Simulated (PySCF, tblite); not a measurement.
# C8H9PSe: geometry, infrared bands and NMR shifts

Wanted: the infrared bands and NMR shifts of C8H9PSe (`C#C[P@]1(=[Se])C(C=C)=C1CC`), by calculation.

Computed with tblite 0.8.0 and PySCF 2.14.0, with density-fitted response routines of our own, on a single molecule in the gas phase. Atoms count from 0, in the outputs and in this text.

### Step 1. Starting geometry

19 atoms, charge 0, multiplicity 1; geometry from: force field or distance geometry start.

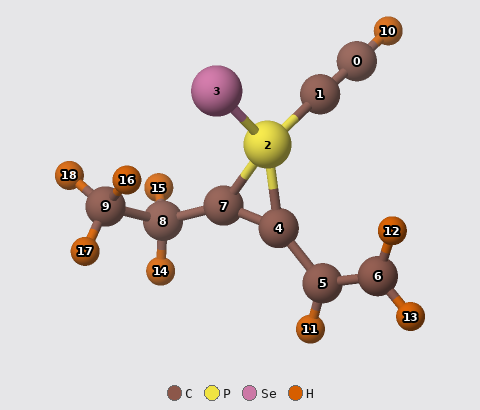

The starting geometry (carbon brown, phosphorus yellow, selenium pink, hydrogen orange), atoms numbered.

### Step 2. Relaxing the molecule with GFN2-xTB

Job settings and geometry (Å):

```
{"job": {"kind": "relax", "xc": "GFN2-xTB", "basis": "xTB"}, "charge": 0, "multiplicity": 1}
C     -0.273800     3.438400    -1.486300
C     -0.392200     2.519500    -0.720100
P     -0.522500     1.161700     0.415200
Se    -2.105000     1.422300     1.533200
C      0.844300     0.020100     0.285200
C      2.282300    -0.161700     0.538300
C      2.990700     0.817500     1.088800
C     -0.287800    -0.492300    -0.189700
C     -0.956900    -1.684600    -0.819500
C     -2.072000    -2.146400     0.128300
H     -0.200300     4.250400    -2.185200
H      2.765000    -1.075200     0.292400
H      2.549700     1.765700     1.379100
H      4.051800     0.696000     1.289400
H     -0.266600    -2.515800    -0.988200
H     -1.449200    -1.375900    -1.777100
H     -2.163000    -1.323000     0.892600
H     -1.766800    -3.044600     0.700000
H     -3.037500    -2.262600    -0.383900
```

The run is started by

```sh
$ OMP_NUM_THREADS=1 python probes_run.py task.json out
```

This one command runs all jobs of the session in turn.

The log of the run:

```text
step      E/eV     max force
  0    -740.72915    4.962
  1    -741.13103    2.006
  2    -741.21327    3.418
  3    -741.28017    1.989
  4    -741.34764    0.855
  5    -741.37634    0.486
  6    -741.40719    0.429
  7    -741.41941    0.385
  8    -741.43512    0.398
  9    -741.44852    0.340
 10    -741.45993    0.242
 11    -741.46819    0.280
 12    -741.47790    0.332
 13    -741.48716    0.271
 14    -741.49490    0.245
 15    -741.50248    0.267
 16    -741.51115    0.376
 17    -741.51987    0.309
 18    -741.52800    0.181
 19    -741.53530    0.199
 20    -741.54185    0.264
 21    -741.54743    0.230
 22    -741.55169    0.141
 23    -741.55553    0.139
 24    -741.55988    0.215
 25    -741.56419    0.246
 26    -741.56768    0.170
 27    -741.57050    0.114
 28    -741.57348    0.175
 29    -741.57733    0.226
 30    -741.58128    0.175
 31    -741.58436    0.114
 32    -741.58670    0.121
 33    -741.58896    0.216
 34    -741.59153    0.208
 35    -741.59443    0.116
 36    -741.59654    0.126
 37    -741.59834    0.161
 38    -741.60098    0.201
 39    -741.60352    0.162
 40    -741.60584    0.107
 41    -741.60810    0.135
 42    -741.61091    0.182
 43    -741.61464    0.192
 44    -741.61761    0.250
 45    -741.62153    0.221
 46    -741.62483    0.206
 47    -741.63257    0.225
 48    -741.63590    0.192
 49    -741.64127    0.208
 50    -741.64464    0.209
 51    -741.64717    0.151
 52    -741.65111    0.144
 53    -741.65392    0.127
 54    -741.65687    0.146
 55    -741.65894    0.119
 56    -741.66099    0.104
 57    -741.66240    0.114
 58    -741.66317    0.065
 59    -741.66369    0.055
 60    -741.66409    0.044
 61    -741.66444    0.050
 62    -741.66479    0.041
 63    -741.66505    0.038
 64    -741.66534    0.041
 65    -741.66575    0.055
 66    -741.66629    0.060
 67    -741.66689    0.069
 68    -741.66746    0.067
 69    -741.66806    0.076
 70    -741.66873    0.078
 71    -741.66933    0.057
 72    -741.66970    0.044
 73    -741.66993    0.035
 74    -741.67017    0.045
 75    -741.67053    0.050
 76    -741.67094    0.057
 77    -741.67130    0.042
 78    -741.67154    0.033
 79    -741.67173    0.038
 80    -741.67197    0.042
 81    -741.67226    0.045
 82    -741.67254    0.042
 83    -741.67279    0.036
 84    -741.67302    0.033
 85    -741.67323    0.031
 86    -741.67337    0.026
 87    -741.67346    0.022
 88    -741.67354    0.023
 89    -741.67362    0.020
 90    -741.67370    0.018
 91    -741.67378    0.018
 92    -741.67386    0.021
 93    -741.67394    0.022
 94    -741.67403    0.021
 95    -741.67412    0.021
 96    -741.67424    0.024
 97    -741.67435    0.026
 98    -741.67446    0.029
 99    -741.67457    0.029
100    -741.67471    0.030
101    -741.67488    0.030
102    -741.67503    0.028
103    -741.67514    0.021
104    -741.67522    0.023
105    -741.67531    0.029
106    -741.67544    0.037
107    -741.67558    0.088
108    -741.67577    0.041
109    -741.67592    0.049
110    -741.67611    0.023
111    -741.67619    0.021
112    -741.67630    0.026
113    -741.67636    0.029
114    -741.67641    0.018
115    -741.67644    0.011
116    -741.67646    0.010
117    -741.67648    0.012
118    -741.67651    0.013
119    -741.67655    0.014
120    -741.67659    0.017
121    -741.67663    0.014
122    -741.67668    0.017
123    -741.67674    0.024
124    -741.67686    0.033
125    -741.67707    0.045
126    -741.67737    0.055
127    -741.67772    0.044
128    -741.67802    0.027
129    -741.67817    0.042
130    -741.67825    0.033
131    -741.67833    0.028
132    -741.67845    0.023
133    -741.67853    0.026
134    -741.67862    0.023
135    -741.67868    0.022
136    -741.67875    0.019
137    -741.67882    0.018
138    -741.67889    0.021
139    -741.67896    0.020
140    -741.67902    0.020
141    -741.67907    0.019
142    -741.67912    0.014
143    -741.67917    0.018
144    -741.67922    0.017
145    -741.67927    0.024
146    -741.67932    0.022
147    -741.67937    0.020
148    -741.67941    0.013
149    -741.67944    0.019
150    -741.67948    0.016
151    -741.67952    0.018
152    -741.67956    0.016
153    -741.67962    0.024
154    -741.67969    0.035
155    -741.67980    0.032
156    -741.67991    0.024
157    -741.68003    0.031
158    -741.68016    0.032
159    -741.68041    0.051
160    -741.68069    0.065
161    -741.68093    0.059
162    -741.68119    0.055
163    -741.68146    0.032
164    -741.68163    0.029
165    -741.68175    0.023
166    -741.68188    0.019
167    -741.68195    0.020
168    -741.68197    0.011
169    -741.68200    0.011
170    -741.68202    0.010
171    -741.68205    0.011
172    -741.68206    0.013
173    -741.68209    0.013
174    -741.68212    0.013
175    -741.68216    0.015
176    -741.68221    0.015
177    -741.68225    0.015
178    -741.68228    0.016
179    -741.68232    0.015
180    -741.68238    0.025
181    -741.68246    0.032
182    -741.68253    0.026
183    -741.68258    0.018
184    -741.68263    0.017
185    -741.68267    0.019
186    -741.68271    0.019
187    -741.68277    0.018
188    -741.68283    0.021
189    -741.68292    0.021
190    -741.68303    0.023
191    -741.68315    0.028
192    -741.68323    0.028
193    -741.68333    0.026
194    -741.68342    0.021
195    -741.68351    0.016
196    -741.68358    0.019
197    -741.68362    0.020
198    -741.68366    0.016
199    -741.68371    0.016
200    -741.68374    0.011
201    -741.68376    0.015
202    -741.68378    0.009
```

The steps of the relaxation: (not every step is listed)

```tsv
step	energy from step 0 (eV)	largest force (eV/Å)
0	0.0000	4.9615
1	-0.4019	2.0063
2	-0.4841	3.4181
3	-0.5510	1.9887
4	-0.6185	0.8555
5	-0.6472	0.4864
6	-0.6780	0.4293
7	-0.6903	0.3845
8	-0.7060	0.3983
26	-0.8385	0.1704
44	-0.8885	0.2505
62	-0.9356	0.0414
80	-0.9428	0.0420
98	-0.9453	0.0290
116	-0.9473	0.0103
134	-0.9495	0.0227
152	-0.9504	0.0157
170	-0.9529	0.0104
188	-0.9537	0.0215
197	-0.9545	0.0203
198	-0.9545	0.0155
199	-0.9546	0.0156
200	-0.9546	0.0110
201	-0.9546	0.0154
202	-0.9546	0.0091
```

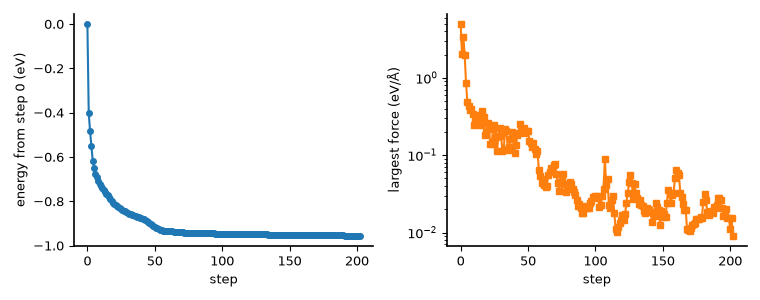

Energy and force, step by step.

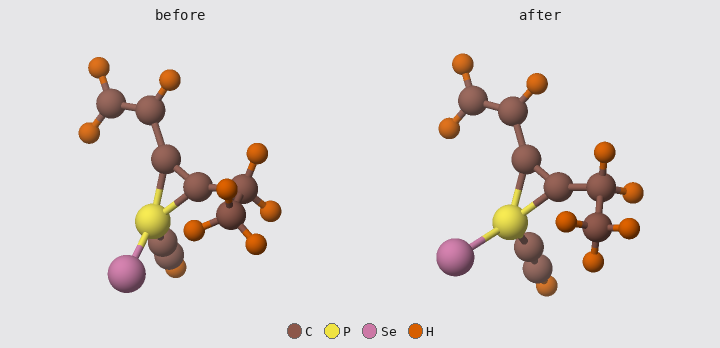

The geometry before (left) and after (right).

Close pairs (by a distance rule), those that changed most:

```tsv
bond	before (Å)	after (Å)	change (Å)
P2–Se3	1.955	2.096	+0.141
C4–C5	1.471	1.425	-0.047
C9–H16	1.127	1.089	-0.038
P2–C7	1.777	1.811	+0.035
C7–C8	1.505	1.472	-0.034
P2–C4	1.786	1.816	+0.030
C8–H15	1.120	1.096	-0.025
C0–H10	1.074	1.052	-0.022
```

The final coordinates are the input of the step that follows.

### Step 3. Infrared spectrum with GFN2-xTB

Job settings and geometry (Å):

```
{"job": {"kind": "ir", "xc": "GFN2-xTB", "basis": "xTB"}, "charge": 0, "multiplicity": 1}
C     -0.709598     3.260533    -1.496607
C     -0.553673     2.348599    -0.727125
P     -0.477539     1.148332     0.558812
Se    -1.444987     1.578702     2.367557
C      0.946514     0.055786     0.285610
C      2.334156    -0.177565     0.508471
C      3.117606     0.709704     1.114500
C     -0.195619    -0.484477    -0.172902
C     -0.821180    -1.697661    -0.723095
C     -2.218945    -1.881558    -0.136566
H     -0.811221     4.026529    -2.210142
H      2.717251    -1.129191     0.159117
H      2.720987     1.651540     1.459650
H      4.162502     0.524374     1.290209
H     -0.190237    -2.564914    -0.505551
H     -0.891490    -1.594460    -1.811488
H     -2.829320    -1.004769    -0.348533
H     -2.162527    -2.003309     0.943155
H     -2.702485    -2.756945    -0.562535
```

The log of the run:

```text
mode    cm-1     km/mol
  1      26.2      0.21
  2      51.1      0.98
  3      58.6      0.45
  4      66.9      0.06
  5      76.8      0.55
  6      98.7      0.22
  7     119.3      1.76
  8     165.2      1.28
  9     192.3      1.84
 10     246.5      2.87
 11     255.9      3.31
 12     306.7     14.23
 13     331.4      6.46
 14     388.6     14.00
 15     412.0      3.92
 16     494.3      1.99
 17     644.6     23.91
 18     648.7      4.26
 19     655.7      5.46
 20     662.5      3.06
 21     690.5    156.49
 22     695.3     62.87
 23     809.5     14.03
 24     872.9     10.70
 25     886.5      4.78
 26     985.6     10.93
 27     987.8     15.71
 28    1049.6      3.53
 29    1067.5      6.70
 30    1090.9      2.41
 31    1210.2     24.73
 32    1217.5      1.54
 33    1261.9      5.82
 34    1296.4      1.33
 35    1389.4      5.61
 36    1412.3      2.25
 37    1446.9      1.49
 38    1490.3      7.17
 39    1496.2      7.35
 40    1642.9      1.60
 41    1728.7     24.96
 42    2177.6      8.61
 43    2929.3     13.76
 44    2950.7     23.42
 45    3023.6     27.09
 46    3034.4     32.72
 47    3039.4     22.30
 48    3044.5     34.95
 49    3095.3     12.87
 50    3140.3     27.42
 51    3361.3     14.79
```

The strongest bands and the atoms that carry them (share of the mass-weighted mode):

```tsv
cm⁻¹	km/mol	atoms
690	156.5	P2 45 %, H10 13 %, C0 12 %, C1 10 %
695	62.9	P2 49 %, C0 11 %
1210	24.7	H11 27 %, C4 27 %, C7 22 %
1729	25.0	C4 48 %, C7 46 %
3024	27.1	H16 90 %
3034	32.7	H11 92 %
3044	35.0	H18 91 %
3140	27.4	H13 78 %, H12 13 %
```

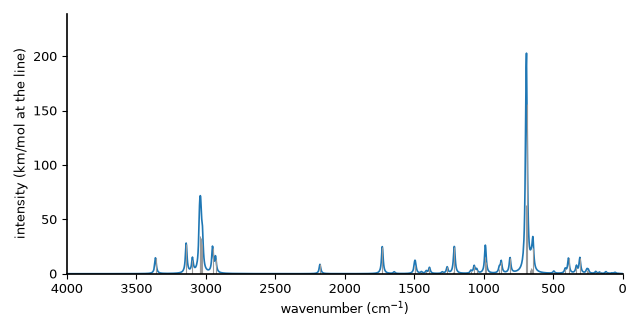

The infrared spectrum from these modes, unscaled. Lines are broadened to a width of 14 cm⁻¹ (Lorentzian).

### Step 4. Nuclear shieldings: PBE0/pcSseg-1

Settings changed since step 3:

```diff
@@ -1,2 +1,2 @@
-{"job": {"kind": "ir", "xc": "GFN2-xTB", "basis": "xTB"}, "charge": 0, "multiplicity": 1}
+{"job": {"kind": "nmr", "xc": "PBE0", "basis": "pcSseg-1"}, "charge": 0, "multiplicity": 1}
 C     -0.709598     3.260533    -1.496607
```

Method: GIAO PBE0/pcSseg-1 NMR shielding, non-relativistic, gas phase.

The log of the run:

```text
coarse grid: 77432 points
cycle   1  E = -3051.8644483243  dE =  6.165e-01  |g| = 7.805e-01  |ddm| = 4.553e+00
cycle   2  E = -3051.8408342459  dE =  2.361e-02  |g| = 6.181e-01  |ddm| = 1.584e+00
cycle   3  E = -3051.9073504210  dE = -6.652e-02  |g| = 3.378e-01  |ddm| = 1.313e+00
cycle   4  E = -3051.9372724233  dE = -2.992e-02  |g| = 1.050e-01  |ddm| = 5.753e-01
cycle   5  E = -3051.9397046919  dE = -2.432e-03  |g| = 3.822e-02  |ddm| = 1.094e-01
cycle   6  E = -3051.9400179823  dE = -3.133e-04  |g| = 9.751e-03  |ddm| = 3.400e-02
cycle   7  E = -3051.9400424062  dE = -2.442e-05  |g| = 3.445e-03  |ddm| = 1.671e-02
cycle   8  E = -3051.9400453368  dE = -2.931e-06  |g| = 1.190e-03  |ddm| = 5.112e-03
final grid: 163016 points
cycle   9  E = -3051.9401102700  dE =  6.498e-07  |g| = 2.042e-03  |ddm| = 5.305e-03
cycle  10  E = -3051.9401078277  dE =  2.442e-06  |g| = 3.681e-03  |ddm| = 7.307e-03
cycle  11  E = -3051.9401113768  dE = -3.549e-06  |g| = 4.232e-04  |ddm| = 4.575e-03
cycle  12  E = -3051.9401114238  dE = -4.708e-08  |g| = 7.004e-05  |ddm| = 4.252e-04
cycle  13  E = -3051.9401114249  dE = -1.027e-09  |g| = 2.468e-05  |ddm| = 7.818e-05
cycle  14  E = -3051.9401114250  dE = -1.396e-10  |g| = 5.890e-06  |ddm| = 3.319e-05
converged SCF energy = -3051.9401114250

GIAO shielding tensors (ppm)
atom      isotropic    diamagn.    paramagn.     s11        s22        s33       span
  0 C       91.782     260.100    -168.318      8.188     40.331    226.827    218.640
  1 C      100.664     265.597    -164.932    -10.144     15.589    296.549    306.692
  2 P      454.344     963.489    -509.145    230.002    346.772    786.257    556.254
  3 Se    2094.058    2999.870    -905.812   1336.668   1977.560   2967.945   1631.277
  4 C       32.510     263.887    -231.378    -65.223     18.589    144.162    209.385
  5 C       60.554     254.446    -193.892    -56.422     71.970    166.115    222.537
  6 C       48.483     254.488    -206.006    -62.150     44.062    163.537    225.688
  7 C       23.906     265.867    -241.961    -69.465     -4.625    145.809    215.274
  8 C      161.744     247.229     -85.485    146.574    166.803    171.853     25.279
  9 C      172.005     246.711     -74.706    159.870    173.489    182.656     22.787
 10 H       29.299      33.724      -4.426     24.244     24.909     38.743     14.499
 11 H       24.854      31.155      -6.301     22.006     24.394     28.163      6.157
 12 H       25.413      31.213      -5.800     22.360     24.095     29.784      7.424
 13 H       25.504      27.385      -1.881     23.449     24.847     28.215      4.766
 14 H       28.685      30.568      -1.883     23.375     28.335     34.344     10.969
 15 H       29.019      30.199      -1.179     24.716     27.138     35.204     10.488
 16 H       29.969      29.569       0.399     25.712     29.544     34.651      8.939
 17 H       30.191      29.553       0.638     26.138     29.494     34.941      8.803
 18 H       30.404      26.988       3.417     25.604     27.600     38.009     12.405
```

Wall time 2.4 min (1 thread of Arm Neoverse N1, shared host); peak memory 1.1 GiB.

Shifts follow as δ = σ(reference) − σ, with reference shieldings (ppm) from runs at the same level and on the same kind of geometry: ¹H TMS 31.72, ¹³C TMS 186.9, ³¹P H3PO4 318.4, ⁷⁷Se Me2Se 1758. The references are single molecules in the gas phase, so shifts against H2O, NH3, PH3, H3PO4 or CFCl3 are not on the usual liquid scales and can be off by tens of ppm. Atoms listed in one row are averaged.

```tsv
atoms	environment	σ (ppm)	δ (ppm)
C7	fully substituted alkene carbon	23.9	163.0
C4	fully substituted alkene carbon	32.5	154.4
C6	terminal =CH2 carbon	48.5	138.4
C5	alkene CH	60.6	126.4
C0	terminal alkyne carbon	91.8	95.1
C1	alkyne carbon	100.7	86.3
C8	allylic sp3 CH2	161.7	25.2
C9	methyl carbon	172.0	14.9
H11	hydrogen on an alkene CH	24.85	6.86
H12	hydrogen on a terminal =CH2 carbon	25.41	6.30
H13	hydrogen on a terminal =CH2 carbon	25.50	6.21
H14	hydrogen on an allylic sp3 CH2	28.68	3.03
H15	hydrogen on an allylic sp3 CH2	29.02	2.70
H10	hydrogen on a terminal alkyne carbon	29.30	2.42
H16, H17, H18	hydrogen on a methyl carbon	30.19	1.53
P2	phosphorus bonded to 3 C, Se, in a 3-membered ring	454.3	-136.0
Se3	selenium bonded to P	2094	-336
```

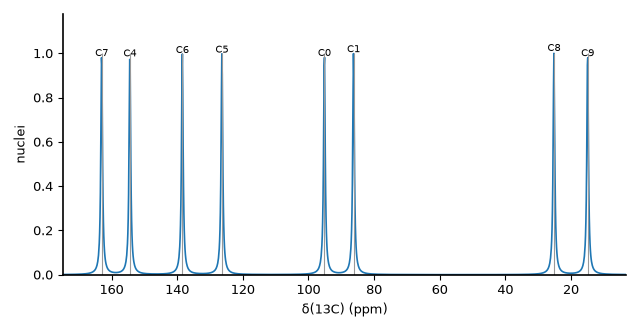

¹³C lines at the computed shifts, without couplings. Lines are broadened to a width of 0.59 ppm (Lorentzian).

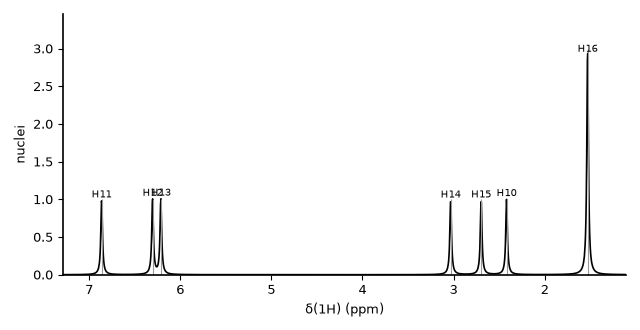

¹H lines at the computed shifts, without couplings. Lines are broadened to a width of 0.02 ppm (Lorentzian).

The run also stored atomic charges by several schemes (e):

```tsv
atoms	Mulliken	IAO	Hirshfeld	ESP fit
C0	-0.30	-0.16	-0.06	-0.46
C1	0.04	-0.31	-0.11	0.18
P2	0.71	0.95	0.27	-0.06
Se3	-0.38	-0.49	-0.29	-0.23
C4	-0.18	-0.18	-0.03	-0.05
C5	-0.19	-0.16	-0.04	-0.04
C6	-0.11	-0.27	-0.06	-0.41
C7	-0.24	-0.17	-0.01	-0.02
C8	-0.18	-0.27	-0.06	0.23
C9	-0.28	-0.41	-0.11	-0.23
```

Hirshfeld charges:

C0 -0.06; C1 -0.11; P2 0.27; Se3 -0.29; C4 -0.03; C5 -0.04; C6 -0.06; C7 -0.01; C8 -0.06; C9 -0.11; H10 0.11; H11 0.06; H12 0.06; H13 0.06; H14 0.05; H15 0.05; H16 0.04; H17 0.04; H18 0.05

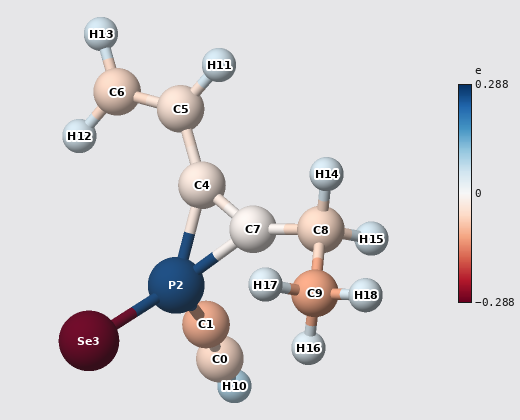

Hirshfeld charges, as colours on the atoms.

Mayer bond orders: C0–C1 2.52, C1–P2 0.90, P2–Se3 1.57, P2–C4 0.86, C4–C5 1.10, C5–C6 1.91, C4–C7 1.46, C7–C8 1.03, C8–C9 1.06, C7–P2 0.87.

Ring of atoms P2, C4, C7: NICS(0) -19.8, NICS(1) -8.1, NICS(1)zz -10.5 ppm (means of both faces).

In rings of three or four atoms NICS is ruled by the nearby σ bonds, so it says little on aromaticity.

Orbitals, density, ELF and potential are computed afterwards from the orbital file.

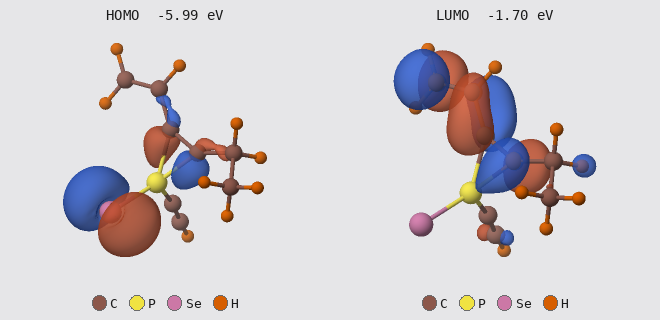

PBE0/pcSseg-1 orbitals near the gap, drawn at the value that encloses 70 % of each; the two colours are the two signs.

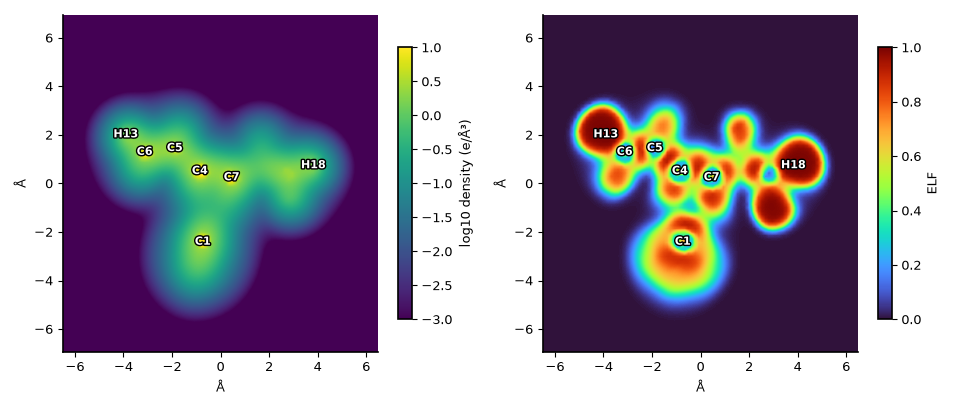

Density (left) and ELF (right) in a plane through or near 7 of the atoms.

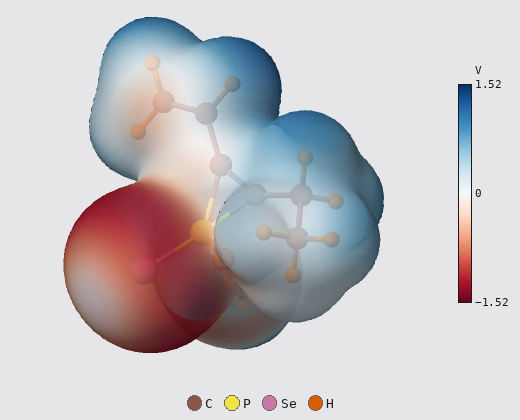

Electrostatic potential on the surface of density 0.002 e/bohr³; red is low, blue high. It runs from -1.37 V near Se3 to 1.52 V near H10.

### Step 5. Summary of results

| quantity | value |
| --- | --- |
| strongest single infrared mode (GFN2-xTB) | 690 cm⁻¹, 156 km/mol |
| zero-point energy (GFN2-xTB) | 86.4 kcal/mol |
| ¹³C shifts against TMS (PBE0/pcSseg-1) | 163.0, 154.4, 138.4, 126.4, 95.1, 86.3, 25.2, 14.9 ppm |
| ¹H shifts against TMS (PBE0/pcSseg-1, means over atoms taken as alike) | 6.86, 6.30, 6.21, 3.03, 2.70, 2.42, 1.53 ppm |
| ³¹P shifts against H3PO4 (PBE0/pcSseg-1) | -136.0 ppm |
| ⁷⁷Se shifts against Me2Se (PBE0/pcSseg-1) | -336 ppm |
| surface potential, least and greatest | -1.37 V and 1.52 V |

**Reading.** Over 202 steps the energy fell by 0.955 eV; of the close pairs, P2–Se3 changed most, 1.955 to 2.096 Å. All 51 modes are real, so the xTB geometry is a minimum. The strongest single mode, at 690 cm⁻¹, has its largest shares on P2, H10, C0 and C1 (the list is cut at 4 atoms). Unscaled tight-binding wavenumbers are off by several per cent, some by more. Its intensities can rank the bands wrongly. H11 (hydrogen on an alkene CH) lies farthest downfield among hydrogen, at 6.86 ppm; olefinic region. At PBE0/pcSseg-1: The widest tensor belongs to Se3: span 1631 ppm, with a paramagnetic part of -906 ppm. At PBE0/pcSseg-1, counted by nearest atom on the grid, the HOMO lies on Se3 75 %; P2 7 %, the LUMO on C6, C7 about 23 % each; C4 17 %. Spin-orbit coupling is left out, which matters for shieldings and couplings at and beside the heavy atoms.
